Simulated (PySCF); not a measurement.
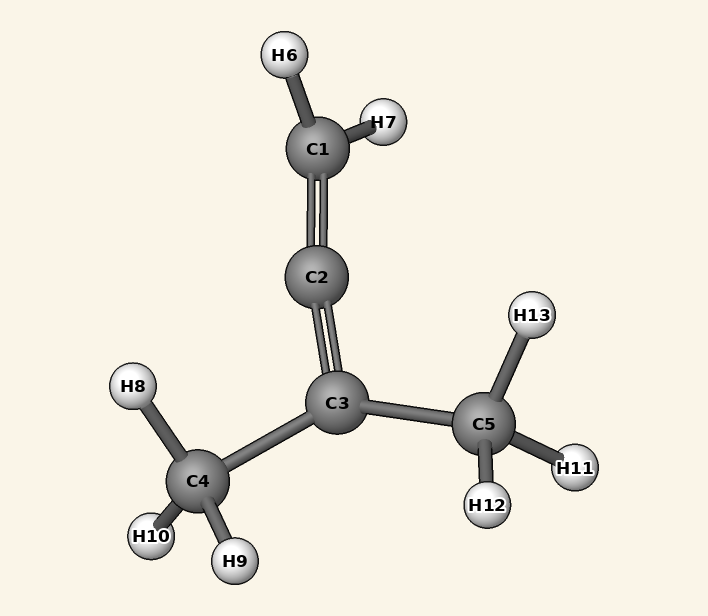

The questions are on isotropic NMR shieldings of the C atoms. Geometry: a frame of a GFN2-xTB molecular-dynamics simulation, not a minimum. Level of theory: GIAO PBE0/pcSseg-1 NMR shielding, non-relativistic, gas phase (PySCF 2.14.0).

Give the isotropic NMR shieldings of the C atoms atom by atom.

| atom | σ (ppm) |
| --- | --- |
| C1 | 115.2 |
| C2 | −44.8 |
| C3 | 93.3 |
| C4 | 172.1 |
| C5 | 159.9 |

The PBE0/pcSseg-1 NMR shielding run behind this (13 atoms in its input) took 20 s of wall time on one thread (processor not recorded).
